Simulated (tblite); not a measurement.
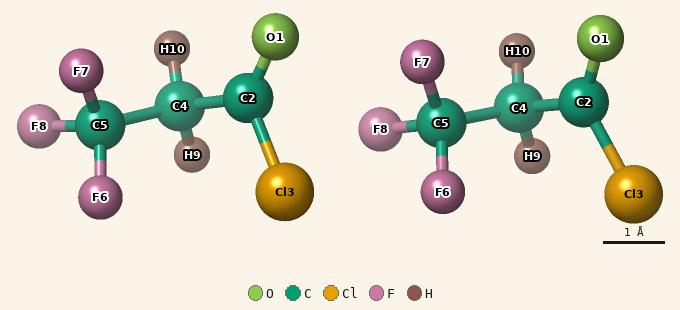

Two geometries of C3H2ClF3O, drawn at one scale. One is the start of a relaxation, the other its converged end. Style: ball-and-stick. Shown at a tilt.

The calculation used GFN2-xTB geometry optimisation, gas phase in tblite 0.8.0. 

Question: Which of the two is the end point?

Answer: The left one is the relaxed one. The atom that moves furthest after the best rigid fit is O1 (0.30 Å). Largest moves by element: O 0.30 Å, Cl 0.27 Å, F 0.16 Å, C 0.11 Å, H 0.10 Å. Some distances before and after: O1–C2 1.220 → 1.183 Å, C4–C5 1.490 → 1.527 Å, C2–C4 1.489 → 1.514 Å, C5–F7 1.358 → 1.335 Å. Among the angles between lasting bonds that change: H9–C4–H10 106.2° → 110.6°, O1–C2–C4 121.8° → 126.1°, C5–C4–H10 111.5° → 107.4°. After 67 geometry steps the energy has fallen by 16.6 kJ/mol.
